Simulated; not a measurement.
# Layer-resolved density of states of 1T-TaO₂ under 2H-MoSSe

The density of states of 1T-TaO₂ under 2H-MoSSe, projected onto the atoms of each layer (PBE-D3(BJ), 30 × 30 k-points in the plane). Symbols along the top name the layers, the dashed line is the Fermi level. The brightest or darkest 1 % of values share one colour.

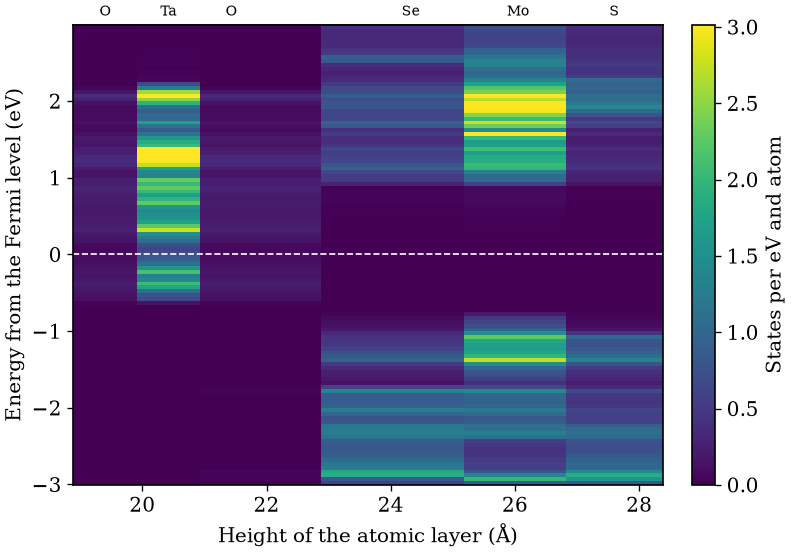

Within 1 eV of the Fermi level the Ta layer at 20.4 Å has the most states, 1.22 per eV and atom, and the S layer at 27.6 Å the fewest, 0.02. Spin–orbit coupling is left out. Both sheets share one cell in the plane, so at least one of them is strained.

Values given without a source come from calculations.

Cost of the run (SCF, bands and DOS, PBE-D3(BJ), spin-polarised, TaMoSeSO2, 6 atoms, k-mesh 30×30×1, cutoff 420 eV): 3.2 min of wall time on 4 threads of Arm Neoverse V1, shared host.
